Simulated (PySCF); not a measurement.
# CH7BSi: NMR shielding calculation

The run: NMR shielding calculation of CH7BSi, SMILES BC[SiH3]. Method and program: GIAO PBE0/pcSseg-1 NMR shielding, non-relativistic, gas phase (PySCF 2.14.0).

The geometry comes from this level: GFN2-xTB. Figures and captions count atoms from 1; the log counts them from 0 in places.

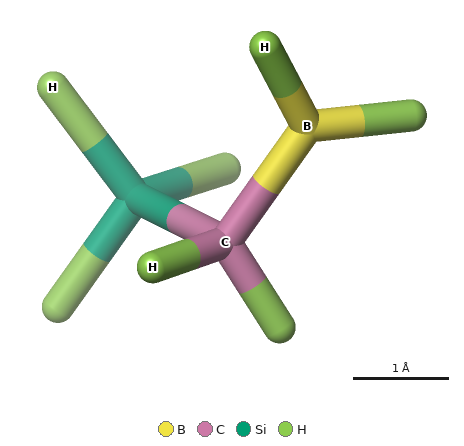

*The structure (stick view, seen at a tilt).*

Bond lengths as drawn: B–C 1.54 Å, B–H 1.17 Å, C–H 1.09 Å, C–Si 1.92 Å and H–Si 1.46 to 1.47 Å.

Input file
```
{"job": {"kind": "nmr", "xc": "PBE0", "basis": "pcSseg-1"}, "charge": 0, "multiplicity": 1}
B     -1.513052    -0.285036    -0.115897
C     -0.327237     0.688253    -0.283937
Si     1.258636    -0.244200     0.256533
H     -1.823179    -0.998235    -0.991923
H     -2.084984    -0.348483     0.904485
H     -0.156564     1.012965    -1.309900
H     -0.387268     1.576872     0.343753
H      1.485793    -1.422911    -0.582835
H      1.169891    -0.654630     1.659857
H      2.386848     0.680060     0.097337
```

The first line tells a small driver script what to run in PySCF; the rest is the geometry in Å.

Run as:
```bash
OMP_NUM_THREADS=1 python <driver script> task.json out
```

Log
```
coarse grid: 8136 points
cycle   1  E = -356.3535899439  dE = -1.042e-01  |g| = 3.140e-01  |ddm| = 2.563e+00
cycle   2  E = -356.3477619839  dE =  5.828e-03  |g| = 3.459e-01  |ddm| = 5.413e-01
cycle   3  E = -356.3800403714  dE = -3.228e-02  |g| = 2.789e-02  |ddm| = 3.109e-01
cycle   4  E = -356.3802458212  dE = -2.054e-04  |g| = 9.802e-03  |ddm| = 3.840e-02
cycle   5  E = -356.3802738038  dE = -2.798e-05  |g| = 1.765e-03  |ddm| = 1.182e-02
cycle   6  E = -356.3802748353  dE = -1.032e-06  |g| = 1.210e-04  |ddm| = 2.349e-03
final grid: 71952 points
cycle   7  E = -356.3957442719  dE = -1.561e-05  |g| = 4.958e-03  |ddm| = 1.383e-02
cycle   8  E = -356.3957416374  dE =  2.634e-06  |g| = 5.895e-03  |ddm| = 9.103e-03
cycle   9  E = -356.3957509460  dE = -9.309e-06  |g| = 3.591e-04  |ddm| = 4.891e-03
cycle  10  E = -356.3957509789  dE = -3.293e-08  |g| = 7.256e-05  |ddm| = 3.688e-04
cycle  11  E = -356.3957509805  dE = -1.605e-09  |g| = 1.632e-05  |ddm| = 8.868e-05
cycle  12  E = -356.3957509806  dE = -7.196e-11  |g| = 3.454e-06  |ddm| = 2.425e-05
```

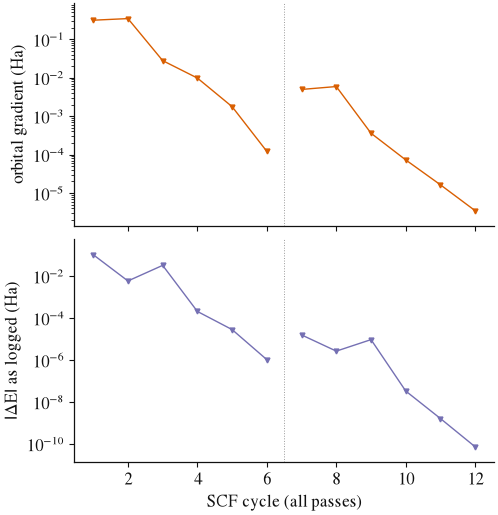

*Convergence of the self-consistent field: orbital gradient and size of the energy change against the SCF cycle. The dotted line marks the change from a coarse to the final integration grid.*

The first 6 cycles use a coarse grid, the final grid takes over at cycle 7, and the field converges after 12 cycles in all.

```
converged SCF energy = -356.3957509806

GIAO shielding tensors (ppm)
atom      isotropic    diamagn.    paramagn.     s11        s22        s33       span
  0 B       16.875     192.587    -175.712    -63.440    -20.080    134.146    197.586
  1 C      164.306     256.541     -92.235    124.828    170.826    197.265     72.437
  2 Si     438.360     879.747    -441.387    413.471    430.927    470.682     57.211
  3 H       24.032      29.876      -5.844     16.735     26.913     28.448     11.713
  4 H       24.033      29.881      -5.848     16.727     26.923     28.450     11.723
  5 H       29.762      31.510      -1.748     26.830     26.959     35.499      8.669
  6 H       29.760      31.523      -1.764     26.825     26.964     35.491      8.666
  7 H       27.926      29.191      -1.265     24.577     26.037     33.165      8.588
  8 H       27.923      29.193      -1.270     24.571     26.037     33.160      8.589
  9 H       27.575      28.835      -1.260     24.792     25.435     32.499      7.707
```

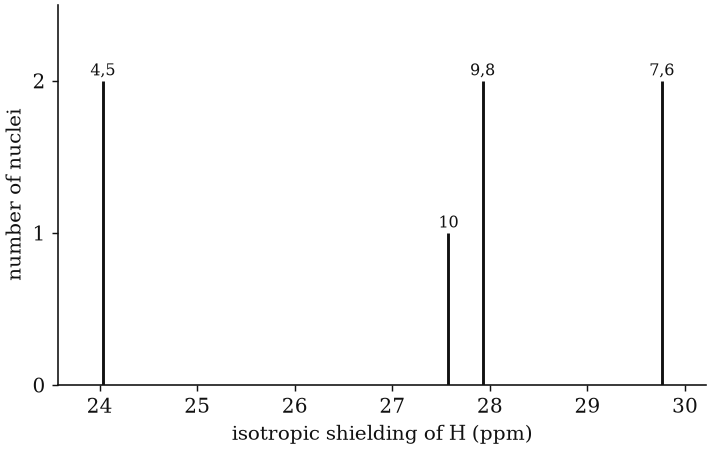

*Isotropic shieldings of the hydrogen nuclei in this fixed geometry, labelled by atom number; shielding grows to the right, so chemical shift grows to the left.*

The least shielded is H4 (24.0 ppm), the most shielded H6 (29.8 ppm).

Results in brief

| quantity | value |
| --- | --- |
| outcome | converged |
| total energy | −356.395751 hartree |
| HOMO | −8.99 eV |
| LUMO | −1.33 eV |
| dipole moment | 0.77 D |
| isotropic shielding, B | 16.9 ppm |
| isotropic shielding, C | 164.3 ppm |
| isotropic shielding, Si | 438.4 ppm |
| isotropic shielding, H | 24.0 to 29.8 ppm |
| hardware | 1 CPU thread, shared host |
| wall time | 4.8 s |
| peak memory | 0.42 GiB |

Hardware used: one thread of Arm Neoverse V2. The machine was shared with other jobs.
